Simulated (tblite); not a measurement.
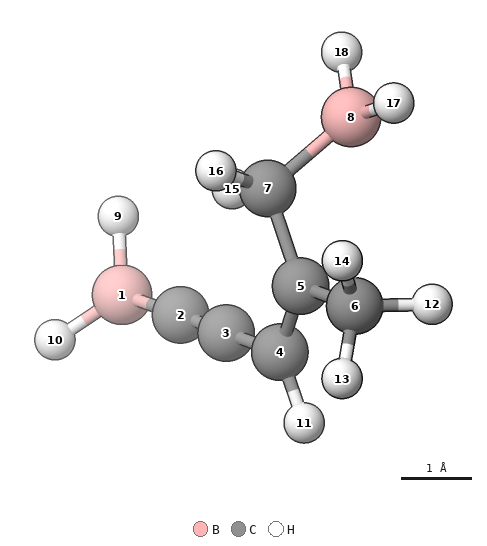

Fig. 1: The starting structure (ball-and-stick view, seen at a tilt; atoms are numbered from 1 in the order of the input). Bond lengths as drawn: B–C 1.56 to 1.58 Å, B–H 1.17 to 1.21 Å, C–C 1.19 to 1.50 Å and C–H 1.08 to 1.13 Å.

**Geometry relaxation of C6H10B2 (part 1 of 3)**

C6H10B2, computed with GFN2-xTB geometry optimisation, gas phase (tblite 0.8.0).

It belongs to a series of runs on one base structure; here: H on C replaced by BH2.

Output:
```
step      E/eV     max force
  0    -552.00299    3.833
  1    -552.07327    6.757
  2    -552.41907    1.359
  3    -552.52539    1.360
  4    -552.61927    1.542
  5    -552.65447    0.435
  6    -552.66004    0.204
  7    -552.66575    0.237
  8    -552.67263    0.240
  9    -552.67575    0.154
 10    -552.67949    0.136
 11    -552.68275    0.147
 12    -552.68542    0.150
 13    -552.68689    0.087
 14    -552.68801    0.091
 15    -552.68944    0.107
 16    -552.69135    0.153
 17    -552.69342    0.132
 18    -552.69526    0.097
 19    -552.69701    0.108
 20    -552.69897    0.155
 21    -552.70108    0.168
 22    -552.70307    0.112
 23    -552.70486    0.105
 24    -552.70670    0.102
 25    -552.70882    0.142
 26    -552.71122    0.165
 27    -552.71390    0.167
 28    -552.71694    0.150
 29    -552.72027    0.168
 30    -552.72340    0.169
 31    -552.72584    0.103
 32    -552.72776    0.101
 33    -552.72978    0.121
 34    -552.73211    0.177
 35    -552.73371    0.200
 36    -552.73647    0.137
 37    -552.73882    0.099
 38    -552.74204    0.126
 39    -552.74479    0.161
 40    -552.74897    0.193
 41    -552.75322    0.163
 42    -552.75725    0.156
 43    -552.75896    0.325
 44    -552.76286    0.142
 45    -552.76493    0.097
 46    -552.76710    0.113
 47    -552.76858    0.117
 48    -552.77007    0.099
 49    -552.77091    0.060
 50    -552.77150    0.068
 51    -552.77239    0.074
 52    -552.77356    0.107
 53    -552.77475    0.078
 54    -552.77559    0.096
 55    -552.77624    0.057
 56    -552.77668    0.056
 57    -552.77719    0.055
 58    -552.77760    0.053
 59    -552.77818    0.053
 60    -552.77887    0.062
 61    -552.77969    0.062
 62    -552.78017    0.079
 63    -552.78102    0.077
 64    -552.78172    0.074
 65    -552.78265    0.063
 66    -552.78319    0.055
 67    -552.78386    0.067
 68    -552.78461    0.080
 69    -552.78566    0.069
 70    -552.78683    0.083
 71    -552.78796    0.074
 72    -552.78550    0.271
 73    -552.78953    0.063
 74    -552.79017    0.055
 75    -552.79225    0.094
 76    -552.79295    0.113
 77    -552.79487    0.077
 78    -552.79581    0.066
 79    -552.79664    0.055
 80    -552.79707    0.048
 81    -552.79743    0.048
 82    -552.79765    0.050
 83    -552.79785    0.038
 84    -552.79802    0.030
 85    -552.79824    0.027
 86    -552.79834    0.031
 87    -552.79855    0.042
 88    -552.79882    0.055
 89    -552.79928    0.068
 90    -552.79989    0.069
 91    -552.80054    0.053
 92    -552.80111    0.059
 93    -552.80166    0.058
 94    -552.80230    0.057
 95    -552.80291    0.049
 96    -552.80337    0.046
 97    -552.80374    0.047
 98    -552.80422    0.052
 99    -552.80501    0.063
100    -552.80597    0.072
101    -552.80682    0.054
102    -552.80740    0.047
103    -552.80764    0.036
104    -552.80782    0.031
105    -552.80802    0.028
106    -552.80824    0.066
107    -552.80833    0.086
108    -552.80844    0.023
109    -552.80855    0.038
110    -552.80869    0.042
111    -552.80896    0.035
112    -552.80923    0.040
113    -552.80941    0.028
114    -552.80951    0.024
115    -552.80958    0.020
116    -552.80968    0.029
117    -552.80978    0.027
118    -552.80987    0.020
119    -552.80994    0.017
120    -552.81003    0.020
121    -552.81014    0.030
122    -552.81026    0.027
123    -552.81038    0.029
124    -552.81052    0.033
125    -552.81070    0.036
126    -552.81090    0.043
127    -552.81112    0.046
128    -552.81132    0.047
129    -552.81151    0.039
130    -552.81163    0.023
131    -552.81168    0.016
132    -552.81171    0.013
133    -552.81174    0.017
134    -552.81177    0.017
135    -552.81180    0.011
136    -552.81183    0.011
137    -552.81186    0.011
138    -552.81188    0.011
139    -552.81190    0.009
```

Trajectory as extended XYZ (Å, eV, eV/Å), 27 of the 140 frames kept, from step=0 to step=139:
```
18
Properties=species:S:1:pos:R:3:forces:R:3 step=0 energy=-552.00299
B     4.0583   -0.2454    0.1295   -1.6020   0.3570  -1.4490
C     2.5578   -0.6455    0.0161    3.6500   0.6780   0.6050
C     1.4173   -0.9914   -0.0529   -3.6210  -1.2310  -0.2490
C     0.0121   -1.3693   -0.1813    1.8680  -0.1210   0.4110
C    -0.9298   -0.4849   -0.4794   -0.1750   0.5370  -0.5100
C    -2.3443   -0.8745   -0.6078   -1.4600  -1.6340   0.6990
C    -0.5859    0.9502   -0.7336    1.5220  -0.0740   1.3730
B    -1.3178    1.9291    0.2753   -1.0980   1.0100  -1.8080
H     4.2798    0.9037    0.2974    0.0090  -0.2950   0.4700
H     4.8487   -0.8375   -0.5152   -0.0790  -0.2520   0.5280
H    -0.2534   -2.4107   -0.0012    0.3010   0.1970  -0.0360
H    -2.8657   -0.8889    0.3973    0.5640   0.2010  -0.8660
H    -2.4460   -1.9306   -0.9749    0.1960   0.7570   0.2440
H    -2.9518   -0.2669   -1.2671    0.2280   0.3080  -0.0390
H     0.5191    1.0271   -0.5246   -0.7900   0.0340  -0.5480
H    -0.7395    1.1934   -1.7808   -0.2250   0.1430   0.0190
H    -2.5107    2.0432    0.1371    0.5820  -0.3790   0.6440
H    -0.7571    2.9053    0.5896    0.1300  -0.2350   0.5120
18
Properties=species:S:1:pos:R:3:forces:R:3 step=5 energy=-552.65447
B     3.9821   -0.2008   -0.0048    0.1500   0.0480  -0.0500
C     2.5734   -0.6757    0.0442   -0.0760  -0.0220  -0.1100
C     1.4065   -1.0149   -0.0507   -0.1120  -0.0170   0.0290
C     0.0464   -1.3600   -0.1684    0.1150  -0.3100   0.0880
C    -0.9239   -0.4955   -0.4871   -0.1720   0.3980   0.0340
C    -2.3639   -0.9096   -0.6005    0.1620  -0.0180   0.0260
C    -0.5598    0.9457   -0.6915    0.0970   0.0370  -0.0320
B    -1.3493    2.0255    0.1243   -0.0550   0.0390   0.0880
H     4.2724    0.8807    0.3442   -0.1430   0.0230   0.0680
H     4.8323   -0.8653   -0.4619   -0.0600  -0.1460   0.0300
H    -0.2131   -2.3974   -0.0049    0.1290  -0.1440   0.0060
H    -2.8460   -0.8751    0.3791    0.0750   0.0200  -0.0140
H    -2.4400   -1.9297   -0.9717   -0.0090  -0.0210   0.0080
H    -2.9268   -0.2532   -1.2602    0.1180   0.0290  -0.0290
H     0.5199    1.0355   -0.5560   -0.0250   0.0270  -0.0210
H    -0.7530    1.2012   -1.7372   -0.0970   0.0030  -0.1740
H    -2.5135    2.0079    0.1902   -0.0720  -0.0450   0.0440
H    -0.7524    2.8868    0.6365   -0.0250   0.0990   0.0090
18
Properties=species:S:1:pos:R:3:forces:R:3 step=11 energy=-552.68275
B     3.9756   -0.2033   -0.0187    0.0830  -0.0050   0.0190
C     2.5666   -0.6758    0.0077    0.0710   0.0180  -0.0150
C     1.4009   -1.0208   -0.0441   -0.0830  -0.0380  -0.0430
C     0.0467   -1.3734   -0.1555    0.0610  -0.0470   0.0170
C    -0.9107   -0.4854   -0.4691   -0.0550   0.1120  -0.0770
C    -2.3433   -0.9047   -0.5986    0.0550   0.0070   0.0140
C    -0.5594    0.9625   -0.7024    0.0340  -0.1200   0.0740
B    -1.3578    2.0361    0.1332    0.0160  -0.0470  -0.0360
H     4.2324    0.8796    0.3608   -0.0200  -0.0790  -0.0360
H     4.8159   -0.9035   -0.4467   -0.0260   0.0360   0.0560
H    -0.1854   -2.4241   -0.0072   -0.0330   0.1010  -0.0060
H    -2.8262   -0.8665    0.3779   -0.0280   0.0410   0.0270
H    -2.4272   -1.9257   -0.9655    0.0430  -0.0170  -0.0020
H    -2.8889   -0.2458   -1.2677    0.0100   0.0360  -0.0270
H     0.5215    1.0565   -0.5726   -0.0630   0.0720  -0.0740
H    -0.7744    1.1955   -1.7567   -0.0190  -0.0460   0.0910
H    -2.5241    1.9922    0.2095    0.0210  -0.0260   0.0500
H    -0.7707    2.9129    0.6390   -0.0680   0.0020  -0.0310
18
Properties=species:S:1:pos:R:3:forces:R:3 step=16 energy=-552.69135
B     3.9799   -0.2127   -0.0168   -0.0680  -0.0290  -0.0010
C     2.5688   -0.6774   -0.0126   -0.0360  -0.0450   0.0070
C     1.4030   -1.0263   -0.0552    0.0980   0.0150  -0.0160
C     0.0496   -1.3727   -0.1558    0.0080   0.0330  -0.0210
C    -0.9040   -0.4791   -0.4668    0.0570  -0.1280   0.0620
C    -2.3327   -0.8989   -0.5973   -0.0480   0.0260  -0.0090
C    -0.5574    0.9604   -0.6942   -0.0450   0.0770  -0.0570
B    -1.3621    2.0276    0.1340   -0.0400   0.0390   0.0530
H     4.2180    0.8692    0.3600    0.0590   0.0400   0.0020
H     4.8182   -0.9171   -0.4262    0.0840  -0.0230   0.0220
H    -0.1915   -2.4174   -0.0068   -0.0340  -0.0190   0.0030
H    -2.8232   -0.8488    0.3766   -0.0070   0.0070  -0.0280
H    -2.4089   -1.9234   -0.9602   -0.0060   0.0420   0.0280
H    -2.8687   -0.2382   -1.2746   -0.0140  -0.0290  -0.0120
H     0.5196    1.0830   -0.5972    0.0680  -0.0210   0.0240
H    -0.7956    1.1817   -1.7422   -0.0530   0.0460  -0.0590
H    -2.5239    1.9722    0.2339   -0.0440  -0.0730   0.0260
H    -0.7979    2.9242    0.6249    0.0210   0.0420  -0.0230
18
Properties=species:S:1:pos:R:3:forces:R:3 step=21 energy=-552.70108
B     3.9908   -0.2289   -0.0140    0.0960   0.0130   0.0080
C     2.5814   -0.6948   -0.0312    0.0540  -0.0030  -0.0060
C     1.4156   -1.0391   -0.0790   -0.0570  -0.0400   0.0400
C     0.0580   -1.3743   -0.1635   -0.0260   0.0050   0.0140
C    -0.8922   -0.4733   -0.4565   -0.0670   0.1240  -0.0910
C    -2.3243   -0.8843   -0.5953    0.0180  -0.0230   0.0070
C    -0.5616    0.9726   -0.6967   -0.0150  -0.0250   0.0260
B    -1.3798    2.0243    0.1487    0.0260  -0.0230  -0.0430
H     4.2269    0.8611    0.3531    0.0050  -0.0310  -0.0260
H     4.8517   -0.9349   -0.3829   -0.0140   0.0050   0.0370
H    -0.2117   -2.4123   -0.0043    0.0820   0.0050  -0.0190
H    -2.8295   -0.8197    0.3681   -0.0120   0.0110   0.0220
H    -2.3931   -1.9119   -0.9438   -0.0500  -0.0430   0.0090
H    -2.8519   -0.2373   -1.2917    0.0080  -0.0040  -0.0100
H     0.5213    1.1076   -0.6239   -0.1270  -0.0080  -0.0180
H    -0.8436    1.1836   -1.7388    0.0490   0.0550   0.0250
H    -2.5382    1.9125    0.2821    0.0790  -0.0120   0.0480
H    -0.8288    2.9555    0.5931   -0.0500  -0.0060  -0.0220
18
Properties=species:S:1:pos:R:3:forces:R:3 step=27 energy=-552.71390
B     4.0224   -0.2629   -0.0034   -0.0220  -0.0160  -0.0030
C     2.6070   -0.7275   -0.0608    0.0260   0.0290   0.0530
C     1.4323   -1.0499   -0.0927   -0.0090   0.1630  -0.0350
C     0.0648   -1.3570   -0.1760    0.0780  -0.0300  -0.0070
C    -0.8906   -0.4589   -0.4691    0.0340  -0.0450  -0.0290
C    -2.3217   -0.8769   -0.5963    0.0160  -0.0010  -0.0140
C    -0.5854    0.9897   -0.7045    0.0490  -0.0580  -0.0210
B    -1.3997    2.0158    0.1608   -0.0190   0.0080   0.0290
H     4.2444    0.8437    0.3288   -0.0320  -0.0720  -0.0360
H     4.9087   -0.9741   -0.2982   -0.0740  -0.0070   0.0290
H    -0.1983   -2.3970   -0.0150   -0.0030   0.0150  -0.0200
H    -2.8369   -0.7681    0.3588    0.0180  -0.0090  -0.0080
H    -2.3998   -1.9163   -0.9081   -0.0230  -0.0010   0.0200
H    -2.8283   -0.2447   -1.3210   -0.0750  -0.0420  -0.0230
H     0.4915    1.1432   -0.6665    0.0780  -0.0040   0.0370
H    -0.8927    1.2271   -1.7326   -0.0010   0.0020  -0.0320
H    -2.5243    1.8153    0.3924   -0.0730   0.0160   0.0820
H    -0.9022    3.0048    0.5271    0.0310   0.0520  -0.0220
18
Properties=species:S:1:pos:R:3:forces:R:3 step=32 energy=-552.72776
B     4.0438   -0.2952    0.0098   -0.0300   0.0090  -0.0030
C     2.6271   -0.7409   -0.0566   -0.0480   0.0270   0.0140
C     1.4371   -0.9954   -0.1042   -0.0050  -0.0760  -0.0240
C     0.0795   -1.3378   -0.1971   -0.0520   0.0400  -0.0430
C    -0.8908   -0.4586   -0.5001   -0.0140   0.0080   0.0090
C    -2.3237   -0.8826   -0.6069   -0.0180   0.0250  -0.0090
C    -0.5959    0.9959   -0.7140   -0.0550   0.0530   0.0280
B    -1.4153    2.0059    0.1759   -0.0040   0.0270   0.0240
H     4.2532    0.8201    0.2948    0.0520   0.0860   0.0100
H     4.9316   -1.0177   -0.2303   -0.0170  -0.0780   0.0080
H    -0.1669   -2.3814   -0.0349    0.0350   0.0040  -0.0160
H    -2.8297   -0.7334    0.3481    0.0340  -0.0070   0.0040
H    -2.4266   -1.9331   -0.8736    0.0880   0.0290   0.0000
H    -2.8427   -0.2744   -1.3454   -0.0110  -0.0440  -0.0240
H     0.4835    1.1596   -0.6779   -0.0490  -0.0180   0.0360
H    -0.9081    1.2704   -1.7337    0.0110  -0.0630   0.0160
H    -2.5101    1.7616    0.5111    0.0680   0.0050   0.0190
H    -0.9547    3.0434    0.4583    0.0140  -0.0260  -0.0500
18
Properties=species:S:1:pos:R:3:forces:R:3 step=37 energy=-552.73882
B     4.0552   -0.3140    0.0218   -0.0130   0.0450   0.0200
C     2.6307   -0.7372   -0.0538    0.0290   0.0540  -0.0180
C     1.4395   -0.9773   -0.1261   -0.0150  -0.0090   0.0010
C     0.0829   -1.3191   -0.2254    0.0290  -0.0500   0.0050
C    -0.8960   -0.4481   -0.5186    0.0010   0.0200   0.0580
C    -2.3245   -0.8794   -0.6160    0.0280  -0.0500   0.0170
C    -0.6176    1.0092   -0.7109    0.0210  -0.0370  -0.0300
B    -1.4286    2.0057    0.1956    0.0580   0.0010  -0.0710
H     4.2746    0.8151    0.2672    0.0640  -0.0690  -0.0310
H     4.9296   -1.0744   -0.1673   -0.0770   0.0340   0.0310
H    -0.1386   -2.3668   -0.0587   -0.0700  -0.0280  -0.0560
H    -2.8149   -0.7056    0.3414   -0.0640   0.0010  -0.0140
H    -2.4089   -1.9373   -0.8463    0.0260  -0.0760  -0.0100
H    -2.8555   -0.3096   -1.3759    0.0130   0.0130   0.0190
H     0.4607    1.1750   -0.6765    0.0030   0.0350   0.0390
H    -0.9242    1.2787   -1.7305   -0.0240   0.0390  -0.0380
H    -2.4778    1.7200    0.6174   -0.0150   0.0150   0.0670
H    -0.9953    3.0715    0.3861    0.0050   0.0620   0.0090
```

The GFN2-xTB geometry optimisation behind this (18 atoms in its input) took 1.4 s (wall time) on one thread of Arm Neoverse N1, with a peak memory of 0.18 GiB. The host was shared, so the time is rough.
